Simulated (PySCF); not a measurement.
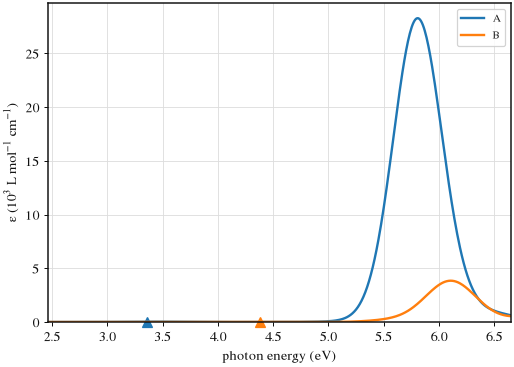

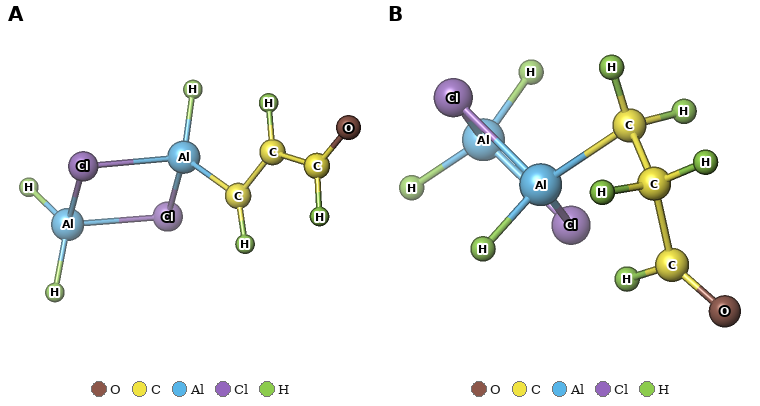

Related molecules: A is C₃H₆Al₂Cl₂O, SMILES O=C/C=[CH]/[AlH-]1[Cl+][AlH2-][Cl+]1, singlet; B is C₃H₈Al₂Cl₂O, SMILES O=CC[CH2][AlH-]1[Cl+][AlH2-][Cl+]1, singlet. Vertical TDDFT absorption, B3LYP/def2-SVPD in PySCF 2.14.0, at a GFN2-xTB geometry (no frequency check); Gaussians of 1/e half-width 0.30 eV, triangles mark S1, and the range ends where the computed states of one molecule run out.

How does the lowest singlet move?

Answer. A: 3.36 eV (f = 0.001, mainly HOMO → LUMO (97 %)); B: 4.38 eV (f = 0.000, mainly HOMO → LUMO (95 %)). From A to B it shifts 1.02 eV to the blue.

And the brightest state of each within the range drawn?

Answer. A: S4 at 5.79 eV, f = 0.45; B: S4 at 6.18 eV, f = 0.04.

Caveats, for all or some of the runs: core orbitals are frozen in the response; one conformer of a flexible molecule; the tight-binding geometry is rougher than a DFT one and adds to the error.

Timing: of two timed runs behind this (TDDFT B3LYP/def2-SVPD; inputs of 14 to 16 atoms), the shorter took 89 s of wall time and the longer 1.8 min, on one thread of Arm Neoverse N1. The hosts were shared with other jobs, which can slow a run.
